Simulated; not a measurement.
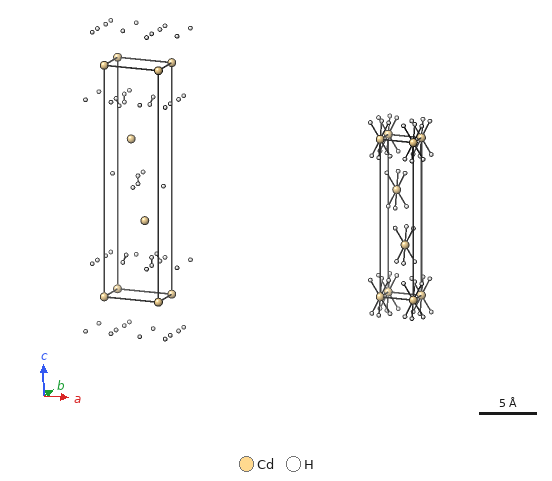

Two geometries of a crystal of CdH6 (a generated structure, set up in R-3) (coarse preliminary run), drawn at one scale. One is the start of a relaxation, the other its converged end. The picture is a ball-and-stick view of the conventional cell (3 times the calculation's cell), seen slightly off an axis. Lengths and directions refer to the drawn axes.

Method: DFT PBE, scalar-relativistic, plane waves, PAW. Settings: plane-wave cutoff 420 eV; k-point mesh 6 × 6 × 6; occupations gaussian; smearing width 0.1 eV; no spin polarisation; cell and atoms relaxed; force threshold 0.04 eV/Å; at most 70 steps.

Q: Which geometry has the lower energy?

A: The left one is the relaxed one. The energy falls by 1099 meV per atom in 25 accepted moves (30 points after the start). Largest force component: 0.69 eV/Å at the start, 0.018 eV/Å at the end. Pressure: 0.78 GPa at the start and 0.04 GPa at the end. The line search rejected the trial step at point 25 of the run, counted from 0. At 4 points the geometry stayed and the basis and grid were re-selected for the new cell (energy shift of 30.1 meV per atom at most each time). The largest moves relative to the cell, 1.16 Å, are those of H atoms. Cd stays in place. The volume changes by +293.8 %, with a = b 3.841 → 6.287 Å (+63.7 %), c 13.931 → 20.475 Å (+47.0 %). Near-neighbour distances that change, for instance: Cd–H 1.789 → 3.493 Å, H–H 1.886 → 0.752 Å. New near contacts form: H–H (1.89 → 0.75 Å). Near contacts open: Cd–H (1.79 → 3.49 Å). The space group stays R-3 (No. 148). The run took 2 min on 1 thread of Arm Neoverse V2, with other jobs on the host, peak memory 0.56 GiB.
